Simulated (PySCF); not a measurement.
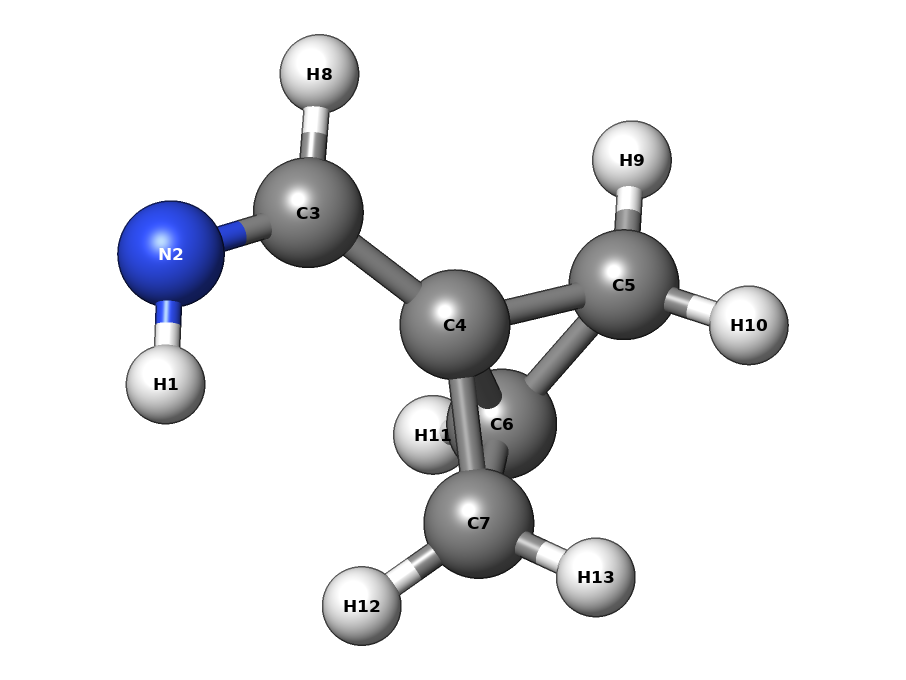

Every bond is drawn as one stick. The geometry was computed by an optimisation with GFN2-xTB. No frequency run is at hand to confirm it as a minimum. Level of theory: PBE0/pcSseg-1 (PySCF 2.14.0).

Which bond has the highest Mayer bond order?

N2–C3, 2.04, at a length of 1.262 Å.

Which bond has the lowest Mayer bond order?

C4–C6, 0.76, at 1.511 Å.

List the Mayer bond orders of H1–N2, N2–C3, C3–C4, C3–H8, C4–C5, C4–C6, C4–C7, C5–C6, C5–H9, C5–H10, C6–C7, C6–H11, C7–H12, C7–H13.

| bond | Mayer order | length (Å) |
| --- | --- | --- |
| H1–N2 | 0.94 | 1.020 |
| N2–C3 | 2.04 | 1.262 |
| C3–C4 | 1.02 | 1.441 |
| C3–H8 | 0.95 | 1.089 |
| C4–C5 | 0.97 | 1.507 |
| C4–C6 | 0.76 | 1.511 |
| C4–C7 | 1.00 | 1.505 |
| C5–C6 | 0.98 | 1.486 |
| C5–H9 | 0.96 | 1.083 |
| C5–H10 | 0.92 | 1.084 |
| C6–C7 | 0.97 | 1.490 |
| C6–H11 | 0.98 | 1.069 |
| C7–H12 | 0.95 | 1.084 |
| C7–H13 | 0.92 | 1.084 |

Cost: a run of the PBE0/pcSseg-1 NMR shielding calculation behind this (13 atoms in its input) took 12 s of wall time on one thread of Intel Xeon Platinum 8488C, with a peak memory of 0.65 GiB. The host was shared with other jobs.
